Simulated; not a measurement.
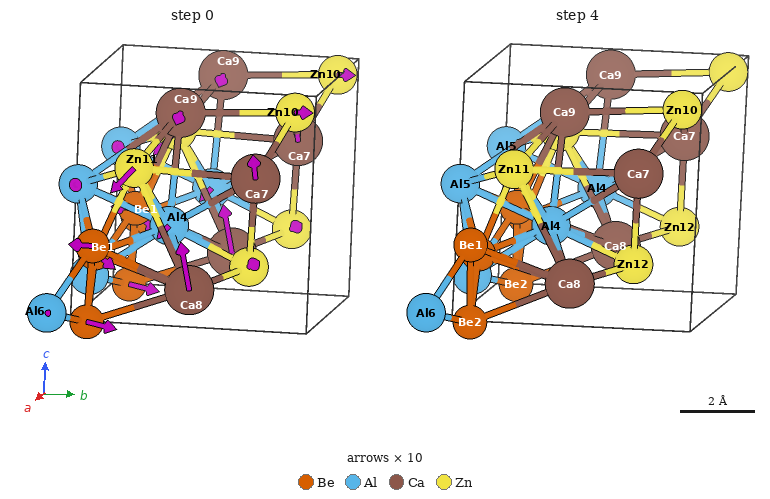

The structure of crystalline CaBeAlZn (a generated structure, set up in P1) (coarse preliminary run) before (left) and after (right) a relaxation, at one scale. The purple arrows give the displacements (the part carried along by the change of the cell is left out), magnified 10 times.

The picture is a ball-and-stick view of the cell of the calculation, reduced to other axes, repeated 2 × 1 × 1 with one cell outlined, seen slightly off an axis. Lengths and directions refer to the drawn axes.

Case: elements placed on the bcc lattice with like neighbours, relaxed further on a centred mesh.

The calculation used an electronic-structure code, DFT PBE, scalar-relativistic, plane waves, PAW. Set-up: plane-wave cutoff 420 eV; k-point mesh 4 × 4 × 4; occupations gaussian; smearing width 0.1 eV; no spin polarisation; cell and atoms relaxed; force threshold 0.04 eV/Å; at most 25 steps.

Describe what moved and what it gained.

Answer. The largest move relative to the cell is that of a Ca atom, 0.15 Å roughly along [2 0 3]. Largest moves by element: Ca 0.15 Å, Zn 0.10 Å, Be 0.09 Å, Al 0.06 Å. Cell: a 5.924 → 5.899 Å (−0.4 %), b 6.390 → 6.449 Å (+0.9 %), c 6.436 → 6.463 Å (+0.4 %), α 90.9° → 89.8°, γ 101.2° → 103.0°. Volume +0.3 %. Among the contacts that change: Ca–Zn 3.641 → 3.886 Å, Ca–Zn 3.730 → 3.562 Å, Al–Ca 3.616 → 3.465 Å, Be–Ca 3.358 → 3.479 Å. The space group stays P1 (No. 1). The energy falls by 3.5 meV per atom in 3 accepted moves (4 points after the start). Largest force component: 0.17 eV/Å at the start, 0.035 eV/Å at the end. Pressure: 0.04 GPa at the start and −0.03 GPa at the end. At 1 point the geometry stayed and the basis and grid were re-selected for the new cell (energy shift of less than 0.05 meV per atom at most each time). Cost: 120 s on 4 threads of Intel(R) Xeon(R) Processor @ 2.50GHz (Skylake/Cascade Lake) (shared host), peak memory 0.81 GiB.
